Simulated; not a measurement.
**Molecular dynamics, with input and output: CO2 (part 1 of 2)**

The run: molecular dynamics of CO2 (disordered cell, 36 atoms in the cell). Method and program: DFT PBE-D3(BJ), scalar-relativistic, plane waves, PAW, no spin polarisation.

It belongs to a series of runs on one base structure; here: dynamics from the start. Figures and captions count atoms from 1; the log counts them from 0 in places.

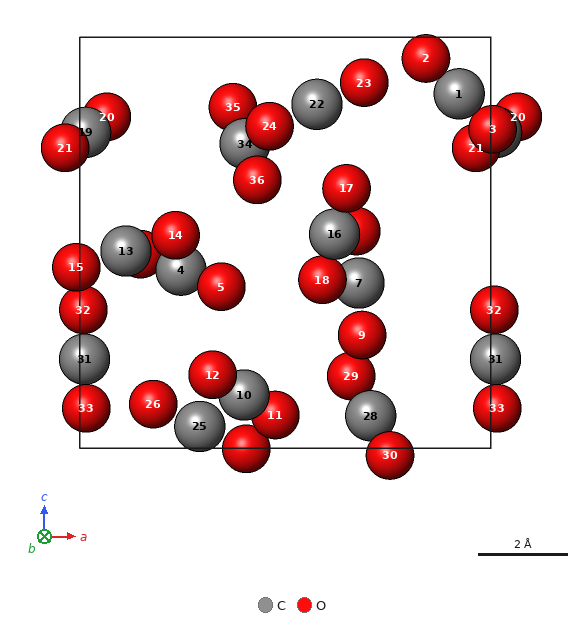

Figure 1. The starting structure (spheres-only view of the cell of the calculation, along the b axis; atoms are numbered from 1 in the order of the input). An atom can appear more than once, as a periodic image.

## Input file
```yaml
crystal:
  lattice:
    - [9.25213, 0.0, 0.0]
    - [0.0, 9.25213, 0.0]
    - [0.0, 0.0, 9.25213]
  atoms:
    - { symbol: C, position: [-0.07707514, 0.1103133, 0.86226056] }
    - { symbol: O, position: [-0.15805801, 0.06493123, 0.94832656] }
    - { symbol: O, position: [0.00404669, 0.15517753, 0.7759485] }
    - { symbol: C, position: [0.24598971, 0.64301892, 0.43324257] }
    - { symbol: O, position: [0.34417936, 0.57414561, 0.39293092] }
    - { symbol: O, position: [0.14750499, 0.71217607, 0.47215324] }
    - { symbol: C, position: [0.67897013, 0.53014545, 0.40186961] }
    - { symbol: O, position: [0.67243062, 0.52587519, 0.52827564] }
    - { symbol: O, position: [0.68664458, 0.53468822, 0.27530681] }
    - { symbol: C, position: [0.39947784, 0.09844065, 0.12949398] }
    - { symbol: O, position: [0.47551248, 0.18678251, 0.08072196] }
    - { symbol: O, position: [0.32297362, 0.01021391, 0.17872219] }
    - { symbol: C, position: [1.11194921, 0.06534159, 0.47972611] }
    - { symbol: O, position: [1.23277615, 0.06484552, 0.51810451] }
    - { symbol: O, position: [0.99140903, 0.0663033, 0.4402341] }
    - { symbol: C, position: [0.61960288, 0.14862295, 0.52080834] }
    - { symbol: O, position: [0.64878601, 0.09581267, 0.63210732] }
    - { symbol: O, position: [0.59017096, 0.20189825, 0.4098994] }
    - { symbol: C, position: [0.01387243, 0.65744722, 0.76851041] }
    - { symbol: O, position: [0.06553727, 0.76696248, 0.80623654] }
    - { symbol: O, position: [-0.03596114, 0.54783352, 0.73087374] }
    - { symbol: C, position: [0.57673726, 0.39076415, 0.83665928] }
    - { symbol: O, position: [0.69183152, 0.39006878, 0.88951874] }
    - { symbol: O, position: [0.46144471, 0.39079667, 0.78327834] }
    - { symbol: C, position: [0.29166748, 0.66056994, 0.05289762] }
    - { symbol: O, position: [0.17837484, 0.64589563, 0.10716885] }
    - { symbol: O, position: [0.40479994, 0.67506279, -0.00153478] }
    - { symbol: C, position: [0.7075731, 0.80224279, 0.07895455] }
    - { symbol: O, position: [0.66005975, 0.86906491, 0.17553667] }
    - { symbol: O, position: [0.75451563, 0.73550902, -0.01767779] }
    - { symbol: C, position: [0.01124234, 0.37127353, 0.21657836] }
    - { symbol: O, position: [0.00841473, 0.41215509, 0.33667698] }
    - { symbol: O, position: [0.01553981, 0.32986789, 0.09705503] }
    - { symbol: C, position: [0.40178301, 0.88877141, 0.74104843] }
    - { symbol: O, position: [0.37227205, 0.97380076, 0.82962838] }
    - { symbol: O, position: [0.431621, 0.80332904, 0.65283597] }
basis:
  ecutwfc: 420.0
kpoints:
  mp_grid: { grid: [1, 1, 1] }
hamiltonian:
  xc: pbe
  dispersion: d3bj
scf:
  occupations: { method: fermi_dirac, width: 0.02 }
  lower_state_search: "off"
md:
  timestep: 1
  n_steps: 280
  ensemble: nvt_langevin
  temperature: 350.0
  initial_velocities: maxwell_boltzmann
  seed: 565551
  friction: 0.02
```

Machine: 2 threads of AMD EPYC (Zen 3), 16 GiB of memory available, shared host.

Launched with:
```bash
dft run input.yaml --threads 2 --pin off --max-ram 5120MiB --backend cpu --events-out ev --progress --plain --runs-dir out
```

## What the program printed
```
Warning: md: disabling space-group detection — thermal motion breaks the input geometry's symmetry, so no spatial operation reduces the k-mesh or symmetrises the density; time reversal is kept, so that k and −k are solved as one point where they differ and the mesh holds both, and exact exchange and, on two spinor components, a DFT+U term hold to it where the run has them: on two components no moment then forms, and a state that bears one, which a typed moment (crystal.atoms[].spin; refused beside efield: under a hybrid functional) reaches, can lie lower, under hf by electronvolts; crystal.symmetry.detect: false (a key that needs symmetry detection or time reversal refuses this as the deck is read) with time_reversal: false beside it drops time reversal too
Engine: dft, x86_64-unknown-linux-gnu
Pseudopotentials: kind: paw
Pseudopotential: C, paw, valence charge 4, recommended cutoff 420 eV (normal), C.paw
Pseudopotential: O, paw, valence charge 6, recommended cutoff 420 eV (normal), O.paw
Functional definition: PBE
  parameter kappa = 0.804
  parameter beta = 0.06672455060314922
  exchange = pbe_x(kappa = kappa, mu = beta*pi^2/3)
  correlation = pbe_c(beta = beta)
Crystal: 36 atoms, lattice volume = 792.000 Å³
Basis set: ecut = 420 eV, 15515 PW (Γ), exchange–correlation on 128×128×128 points (8 copies of the dense FFT grid, shifted against one another)
Bands: 132, of which v1, the nominal top of the filled ones, is band 96 counted from 1 (95 counted from 0)
Symmetry: 1 space group operations
k-points: 1
Non-local potential: C, projectors of the file, l = 0: 2, l = 1: 2, l = 2: 1
Non-local potential: O, projectors of the file, l = 0: 2, l = 1: 2, l = 2: 1
PAW form: soft (Blöchl's): semilocal exchange-correlation on the pseudo side does not see the compensation charge
PAW one-centre angular grid: C, 110 points (default); XC on 64 Gauss nodes
PAW one-centre angular grid: O, 110 points (default); XC on 64 Gauss nodes
Initial density: superposition of atomic densities (neutral atoms: chi_scale 0, normalization atom), corrected by the library's trained network
Initial wavefunctions: pseudopotential atomic-orbital guess
Functional: x = pbe(κ = 0.804, μ = 0.2195149727645171), c = pbe(β = 0.06672455060314922)
SCF iter   1: F=—  HF=-16620.222710 eV  |F-HF|=—  |Δ(HF+E_count)|=         —  Δρ=4.84e-3  dr2=1.71e-1  ethr=1.77e-3  ⟨swp⟩=6.0  Hψ=560  notcnv=0
preconditioner: auto → Resta (q_TF=auto, 2.154 Å⁻¹)  ε∞=2.4  [insulator: Δε(μ)=6.464 eV  Ē_g=15.584 eV  σ=0.020 eV  W_gap=1.00  n_scr=146 (ndim 8)  ℏωp=18.3 eV  f_vac=0.403  D(μ)=0.00/eV (n_scr^D=0)  ε∞_Penn≈2.4  vacuum switching on, ρ_ref=1.8e-2 e/Å³]
SCF iter   2: F=—  HF=-16620.215527 eV  |F-HF|=—  |Δ(HF+E_count)|=   7.18e-3  Δρ=2.81e-3  dr2=3.41e-2  ethr=8.91e-5  ⟨swp⟩=3.0  Hψ=240  notcnv=0  defer=30
SCF iter   3: F=—  HF=-16620.211963 eV  |F-HF|=—  |Δ(HF+E_count)|=   3.56e-3  Δρ=1.34e-3  dr2=1.13e-2  ethr=1.78e-5  ⟨swp⟩=4.0  Hψ=205  notcnv=0  defer=30
SCF iter   4: F=—  HF=-16620.211010 eV  |F-HF|=—  |Δ(HF+E_count)|=   9.53e-4  Δρ=4.95e-4  dr2=1.72e-3  ethr=5.88e-6  ⟨swp⟩=2.0  Hψ=197  notcnv=0  defer=30
SCF iter   5: F=—  HF=-16620.210790 eV  |F-HF|=—  |Δ(HF+E_count)|=   2.21e-4  Δρ=1.98e-4  dr2=2.40e-4  ethr=8.98e-7  ⟨swp⟩=2.0  Hψ=191  notcnv=0  defer=30
SCF iter   6: F=—  HF=-16620.210766 eV  |F-HF|=—  |Δ(HF+E_count)|=   2.41e-5  Δρ=5.74e-5  dr2=1.62e-5  ethr=1.25e-7  ⟨swp⟩=2.0  Hψ=191  notcnv=0  defer=30
SCF iter   7: F=—  HF=-16620.211644 eV  |F-HF|=—  |Δ(HF+E_count)|=   8.78e-4  Δρ=3.47e-5  dr2=8.54e-6  ethr=8.42e-9  ⟨swp⟩=2.0  Hψ=221  notcnv=0  defer=30
SCF iter   8: F=—  HF=-16620.211642 eV  |F-HF|=—  |Δ(HF+E_count)|=   1.35e-6  Δρ=5.87e-6  dr2=1.47e-7  ethr=4.45e-9  ⟨swp⟩=2.0  Hψ=187  notcnv=0  defer=30
SCF iter   9: F=-16620.211643 eV  HF=-16620.211643 eV  |F-HF|=4.87e-9  |Δ(HF+E_count)|=   8.58e-8  Δρ=1.61e-6  dr2=1.50e-8  ethr=1.87e-11  ⟨swp⟩=4.0  Hψ=424  notcnv=0
SCF 1 converged in 9 iterations: F = -16620.211643 eV  dr2 = 1.50e-8
  greatest PAW one-centre occupation: 0.885 electrons in one spin orbital (limit 2), on the O atom at site 20 (counted from 0), in its partial waves of l = 0
md step     0: t =     0.00 fs  T =   340.3 K  F+E_penalty+E_count = -16620.21164255 eV  E_kin = 1.583435 eV  (9 SCF iters)
Initial density: handed on by an earlier stage of this run
Initial wavefunctions: those handed on with the density
iter 1 solved again at ethr=1.03e-5 eV; its pass at ethr=3.10e-3 eV (dr2=1.98e-2 eV) is discarded
SCF iter   1: F=—  HF=-16620.175100 eV  |F-HF|=—  |Δ(HF+E_count)|=         —  Δρ=2.39e-3  dr2=2.01e-2  ethr=1.03e-5  ⟨swp⟩=3.0  Hψ=638  notcnv=0
preconditioner: auto → Resta (q_TF=auto, 2.154 Å⁻¹)  ε∞=2.4  [insulator: Δε(μ)=6.279 eV  Ē_g=15.594 eV  σ=0.020 eV  W_gap=1.00  n_scr=146 (ndim 8)  ℏωp=18.3 eV  f_vac=0.398  D(μ)=0.00/eV (n_scr^D=0)  ε∞_Penn≈2.4]
SCF iter   2: F=—  HF=-16620.169293 eV  |F-HF|=—  |Δ(HF+E_count)|=   5.81e-3  Δρ=1.03e-3  dr2=4.13e-3  ethr=1.03e-5  ⟨swp⟩=2.0  Hψ=263  notcnv=0
SCF iter   3: F=—  HF=-16620.168549 eV  |F-HF|=—  |Δ(HF+E_count)|=   7.44e-4  Δρ=5.46e-4  dr2=1.95e-3  ethr=2.15e-6  ⟨swp⟩=2.0  Hψ=210  notcnv=0
SCF iter   4: F=—  HF=-16620.168165 eV  |F-HF|=—  |Δ(HF+E_count)|=   3.84e-4  Δρ=9.15e-5  dr2=9.06e-5  ethr=1.02e-6  ⟨swp⟩=2.0  Hψ=227  notcnv=0
SCF iter   5: F=—  HF=-16620.167965 eV  |F-HF|=—  |Δ(HF+E_count)|=   2.00e-4  Δρ=5.70e-5  dr2=2.30e-5  ethr=4.72e-8  ⟨swp⟩=2.0  Hψ=197  notcnv=0
SCF iter   6: F=—  HF=-16620.169023 eV  |F-HF|=—  |Δ(HF+E_count)|=   1.06e-3  Δρ=1.56e-5  dr2=1.91e-6  ethr=1.20e-8  ⟨swp⟩=2.0  Hψ=222  notcnv=0
SCF iter   7: F=—  HF=-16620.169023 eV  |F-HF|=—  |Δ(HF+E_count)|=   1.20e-7  Δρ=9.59e-6  dr2=6.84e-7  ethr=9.96e-10  ⟨swp⟩=2.0  Hψ=220  notcnv=0
SCF iter   8: F=—  HF=-16620.169023 eV  |F-HF|=—  |Δ(HF+E_count)|=   1.25e-7  Δρ=3.24e-6  dr2=8.68e-8  ethr=3.56e-10  ⟨swp⟩=2.0  Hψ=220  notcnv=0
SCF iter   9: F=-16620.169023 eV  HF=-16620.169023 eV  |F-HF|=5.13e-9  |Δ(HF+E_count)|=   1.88e-8  Δρ=8.39e-7  dr2=7.95e-9  ethr=1.87e-11  ⟨swp⟩=4.0  Hψ=398  notcnv=0
SCF 2 converged in 9 iterations: F = -16620.169023 eV  dr2 = 7.95e-9
  greatest PAW one-centre occupation: 0.885 electrons in one spin orbital (limit 2), on the O atom at site 10 (counted from 0), in its partial waves of l = 0
md step     1: t =     1.00 fs  T =   328.7 K  F+E_penalty+E_count = -16620.16902303 eV  E_kin = 1.529614 eV  (9 SCF iters)
[... from here on the SCF iterations and repeated set-up lines of each step are left out, up to the last step ...]
md step     2: t =     2.00 fs  T =   295.3 K  F+E_penalty+E_count = -16620.04979793 eV  E_kin = 1.374206 eV  (9 SCF iters)
md step     3: t =     3.00 fs  T =   265.8 K  F+E_penalty+E_count = -16619.94033138 eV  E_kin = 1.236740 eV  (9 SCF iters)
md step     4: t =     4.00 fs  T =   252.5 K  F+E_penalty+E_count = -16619.90611188 eV  E_kin = 1.175081 eV  (9 SCF iters)
md step     5: t =     5.00 fs  T =   259.4 K  F+E_penalty+E_count = -16619.92233554 eV  E_kin = 1.207134 eV  (7 SCF iters)
md step     6: t =     6.00 fs  T =   255.2 K  F+E_penalty+E_count = -16619.92338527 eV  E_kin = 1.187753 eV  (7 SCF iters)
md step     7: t =     7.00 fs  T =   243.2 K  F+E_penalty+E_count = -16619.87169599 eV  E_kin = 1.131919 eV  (7 SCF iters)
md step     8: t =     8.00 fs  T =   219.9 K  F+E_penalty+E_count = -16619.78204538 eV  E_kin = 1.023222 eV  (7 SCF iters)
md step     9: t =     9.00 fs  T =   208.6 K  F+E_penalty+E_count = -16619.67517931 eV  E_kin = 0.970681 eV  (8 SCF iters)
md step    10: t =    10.00 fs  T =   199.6 K  F+E_penalty+E_count = -16619.59050845 eV  E_kin = 0.928731 eV  (9 SCF iters)
md step    11: t =    11.00 fs  T =   208.9 K  F+E_penalty+E_count = -16619.57459792 eV  E_kin = 0.972233 eV  (7 SCF iters)
md step    12: t =    12.00 fs  T =   226.0 K  F+E_penalty+E_count = -16619.64394797 eV  E_kin = 1.051528 eV  (7 SCF iters)
md step    13: t =    13.00 fs  T =   250.1 K  F+E_penalty+E_count = -16619.75032862 eV  E_kin = 1.163934 eV  (7 SCF iters)
md step    14: t =    14.00 fs  T =   275.7 K  F+E_penalty+E_count = -16619.81202259 eV  E_kin = 1.282866 eV  (7 SCF iters)
md step    15: t =    15.00 fs  T =   251.3 K  F+E_penalty+E_count = -16619.79041036 eV  E_kin = 1.169163 eV  (7 SCF iters)
md step    16: t =    16.00 fs  T =   235.0 K  F+E_penalty+E_count = -16619.71055597 eV  E_kin = 1.093413 eV  (7 SCF iters)
md step    17: t =    17.00 fs  T =   218.3 K  F+E_penalty+E_count = -16619.62087664 eV  E_kin = 1.015756 eV  (8 SCF iters)
md step    18: t =    18.00 fs  T =   226.7 K  F+E_penalty+E_count = -16619.57680282 eV  E_kin = 1.054972 eV  (7 SCF iters)
md step    19: t =    19.00 fs  T =   234.1 K  F+E_penalty+E_count = -16619.61299840 eV  E_kin = 1.089508 eV  (7 SCF iters)
md step    20: t =    20.00 fs  T =   238.3 K  F+E_penalty+E_count = -16619.69391666 eV  E_kin = 1.108878 eV  (9 SCF iters)
md step    21: t =    21.00 fs  T =   265.1 K  F+E_penalty+E_count = -16619.76058547 eV  E_kin = 1.233761 eV  (7 SCF iters)
md step    22: t =    22.00 fs  T =   260.1 K  F+E_penalty+E_count = -16619.77606654 eV  E_kin = 1.210419 eV  (7 SCF iters)
md step    23: t =    23.00 fs  T =   262.4 K  F+E_penalty+E_count = -16619.74715496 eV  E_kin = 1.221125 eV  (7 SCF iters)
md step    24: t =    24.00 fs  T =   251.2 K  F+E_penalty+E_count = -16619.69534131 eV  E_kin = 1.169009 eV  (7 SCF iters)
md step    25: t =    25.00 fs  T =   244.0 K  F+E_penalty+E_count = -16619.66667676 eV  E_kin = 1.135307 eV  (7 SCF iters)
md step    26: t =    26.00 fs  T =   240.1 K  F+E_penalty+E_count = -16619.70507704 eV  E_kin = 1.117322 eV  (8 SCF iters)
md step    27: t =    27.00 fs  T =   261.7 K  F+E_penalty+E_count = -16619.79668797 eV  E_kin = 1.217566 eV  (7 SCF iters)
md step    28: t =    28.00 fs  T =   282.6 K  F+E_penalty+E_count = -16619.87600288 eV  E_kin = 1.315175 eV  (7 SCF iters)
md step    29: t =    29.00 fs  T =   308.3 K  F+E_penalty+E_count = -16619.88998169 eV  E_kin = 1.434825 eV  (7 SCF iters)
md step    30: t =    30.00 fs  T =   292.1 K  F+E_penalty+E_count = -16619.82600118 eV  E_kin = 1.359299 eV  (9 SCF iters)
md step    31: t =    31.00 fs  T =   284.3 K  F+E_penalty+E_count = -16619.72767510 eV  E_kin = 1.322825 eV  (7 SCF iters)
md step    32: t =    32.00 fs  T =   270.8 K  F+E_penalty+E_count = -16619.65451370 eV  E_kin = 1.260338 eV  (7 SCF iters)
md step    33: t =    33.00 fs  T =   269.0 K  F+E_penalty+E_count = -16619.65510371 eV  E_kin = 1.251620 eV  (7 SCF iters)
md step    34: t =    34.00 fs  T =   270.7 K  F+E_penalty+E_count = -16619.70812521 eV  E_kin = 1.259655 eV  (7 SCF iters)
md step    35: t =    35.00 fs  T =   305.0 K  F+E_penalty+E_count = -16619.75045748 eV  E_kin = 1.419333 eV  (7 SCF iters)
md step    36: t =    36.00 fs  T =   306.3 K  F+E_penalty+E_count = -16619.72934550 eV  E_kin = 1.425253 eV  (7 SCF iters)
md step    37: t =    37.00 fs  T =   298.3 K  F+E_penalty+E_count = -16619.63560546 eV  E_kin = 1.387993 eV  (7 SCF iters)
md step    38: t =    38.00 fs  T =   261.8 K  F+E_penalty+E_count = -16619.51640512 eV  E_kin = 1.218183 eV  (7 SCF iters)
md step    39: t =    39.00 fs  T =   253.4 K  F+E_penalty+E_count = -16619.45027890 eV  E_kin = 1.179053 eV  (8 SCF iters)
md step    40: t =    40.00 fs  T =   252.4 K  F+E_penalty+E_count = -16619.46596774 eV  E_kin = 1.174668 eV  (9 SCF iters)
md step    41: t =    41.00 fs  T =   287.7 K  F+E_penalty+E_count = -16619.53809654 eV  E_kin = 1.338859 eV  (7 SCF iters)
md step    42: t =    42.00 fs  T =   301.0 K  F+E_penalty+E_count = -16619.59005600 eV  E_kin = 1.400516 eV  (7 SCF iters)
md step    43: t =    43.00 fs  T =   305.8 K  F+E_penalty+E_count = -16619.56673998 eV  E_kin = 1.422837 eV  (7 SCF iters)
md step    44: t =    44.00 fs  T =   309.5 K  F+E_penalty+E_count = -16619.46972192 eV  E_kin = 1.440129 eV  (7 SCF iters)
md step    45: t =    45.00 fs  T =   296.1 K  F+E_penalty+E_count = -16619.34785048 eV  E_kin = 1.377828 eV  (7 SCF iters)
md step    46: t =    46.00 fs  T =   296.1 K  F+E_penalty+E_count = -16619.27376748 eV  E_kin = 1.377919 eV  (7 SCF iters)
md step    47: t =    47.00 fs  T =   336.3 K  F+E_penalty+E_count = -16619.28464791 eV  E_kin = 1.565122 eV  (8 SCF iters)
md step    48: t =    48.00 fs  T =   349.3 K  F+E_penalty+E_count = -16619.35952906 eV  E_kin = 1.625354 eV  (7 SCF iters)
md step    49: t =    49.00 fs  T =   375.6 K  F+E_penalty+E_count = -16619.43587569 eV  E_kin = 1.747794 eV  (7 SCF iters)
md step    50: t =    50.00 fs  T =   382.5 K  F+E_penalty+E_count = -16619.44731066 eV  E_kin = 1.779960 eV  (9 SCF iters)
md step    51: t =    51.00 fs  T =   350.3 K  F+E_penalty+E_count = -16619.38827074 eV  E_kin = 1.630086 eV  (7 SCF iters)
md step    52: t =    52.00 fs  T =   341.9 K  F+E_penalty+E_count = -16619.32372300 eV  E_kin = 1.590818 eV  (7 SCF iters)
md step    53: t =    53.00 fs  T =   344.5 K  F+E_penalty+E_count = -16619.31498818 eV  E_kin = 1.603058 eV  (7 SCF iters)
md step    54: t =    54.00 fs  T =   364.5 K  F+E_penalty+E_count = -16619.35753498 eV  E_kin = 1.696192 eV  (7 SCF iters)
md step    55: t =    55.00 fs  T =   357.3 K  F+E_penalty+E_count = -16619.42395500 eV  E_kin = 1.662839 eV  (8 SCF iters)
md step    56: t =    56.00 fs  T =   377.6 K  F+E_penalty+E_count = -16619.49590114 eV  E_kin = 1.757251 eV  (7 SCF iters)
md step    57: t =    57.00 fs  T =   399.2 K  F+E_penalty+E_count = -16619.51224384 eV  E_kin = 1.857657 eV  (7 SCF iters)
md step    58: t =    58.00 fs  T =   376.3 K  F+E_penalty+E_count = -16619.44946964 eV  E_kin = 1.750987 eV  (7 SCF iters)
md step    59: t =    59.00 fs  T =   347.0 K  F+E_penalty+E_count = -16619.36770536 eV  E_kin = 1.614674 eV  (7 SCF iters)
md step    60: t =    60.00 fs  T =   315.1 K  F+E_penalty+E_count = -16619.32668148 eV  E_kin = 1.466178 eV  (9 SCF iters)
md step    61: t =    61.00 fs  T =   317.6 K  F+E_penalty+E_count = -16619.33655070 eV  E_kin = 1.477999 eV  (7 SCF iters)
md step    62: t =    62.00 fs  T =   336.9 K  F+E_penalty+E_count = -16619.38963608 eV  E_kin = 1.567588 eV  (7 SCF iters)
md step    63: t =    63.00 fs  T =   335.5 K  F+E_penalty+E_count = -16619.44477775 eV  E_kin = 1.561271 eV  (7 SCF iters)
md step    64: t =    64.00 fs  T =   336.3 K  F+E_penalty+E_count = -16619.46275214 eV  E_kin = 1.564964 eV  (7 SCF iters)
md step    65: t =    65.00 fs  T =   321.1 K  F+E_penalty+E_count = -16619.44164489 eV  E_kin = 1.494086 eV  (7 SCF iters)
md step    66: t =    66.00 fs  T =   309.0 K  F+E_penalty+E_count = -16619.39893126 eV  E_kin = 1.437963 eV  (7 SCF iters)
md step    67: t =    67.00 fs  T =   292.3 K  F+E_penalty+E_count = -16619.37142772 eV  E_kin = 1.360277 eV  (7 SCF iters)
automatic band count: iteration 1 solves 111 bands in place of 132: the levels show a gap, and the empty bands left out lie too high to hold charge; the band table lists the bands solved (type scf.n_extra_bands for more)
preconditioner: auto → Resta (q_TF=auto, 2.154 Å⁻¹)  ε∞=2.5  [insulator: Δε(μ)=6.052 eV  Ē_g=14.849 eV  σ=0.020 eV  W_gap=1.00  n_scr=146 (ndim 8)  ℏωp=18.3 eV  f_vac=0.405  D(μ)=0.00/eV (n_scr^D=0)  ε∞_Penn≈2.5]
md step    68: t =    68.00 fs  T =   307.5 K  F+E_penalty+E_count = -16619.38045050 eV  E_kin = 1.431002 eV  (7 SCF iters)
```

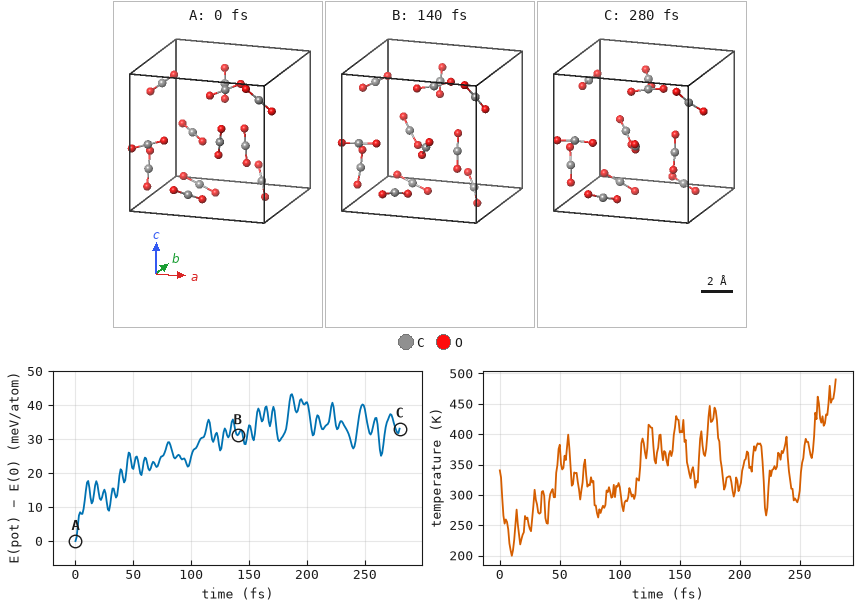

Figure 2. Frames of the molecular dynamics (ball-and-stick, simulation cell, seen slightly off an axis) above the curves, on which the letters mark them. The trajectory kept here has 281 frames over 280 fs. The temperature starts at 340 K, ranges from 200 to 490 K and averages 369 K over the second half. The potential energy ends 33.1 meV/atom above its first value. With the common drift removed, the root-mean-square displacement is 0.68 Å, and O17 has moved furthest (1.22 Å).

```
automatic band count: iteration 1 solves 111 bands in place of 132: the levels show a gap, and the empty bands left out lie too high to hold charge; the band table lists the bands solved (type scf.n_extra_bands for more)
preconditione
[...]
Internal energy: -16619.020185 eV  (E = F + TS)
E sigma→0 (E₀):  -16619.020185 eV
Fermi energy:    -1.155672 eV
--- Per-component energies (eV) ---
  E_band       = -2195.938606
  E_kinetic    = 5218.154848
  E_local      = -18755.708741  (includes V_loc(G=0)·N_el)
  E_nonlocal   = 1499.292355
  E_hartree    = 6843.947925
  E_xc         = -2296.327604
  E_vxc        = -2901.974673  (∫ρ·V_xc dr)
  E_paw        = -4988.907441  (= ΣΔE_a)
  E_vpaw       = -943.659277  (= ΣTr[D̂ρ^β])
  E_aug_tail   = 0.058731  (compensation charges beyond the density's cutoff)
  E_ewald      = -4137.925058
  E_disp       = -1.605199  (pairwise vdW)
  E_smearing   = -0.000000  (= −TS)
  E_closure    = -0.000000  (closes the sum)
  Σ components = -16619.020185   (vs F -16619.020185, Δ=0.00e0)
```

Time and hardware: the PBE-D3(BJ) dynamics run behind this (36 atoms in its input) needed 17 min (wall time) on 2 threads of AMD EPYC 7R13 (Zen 3). The machine was shared, and the program was a development build.
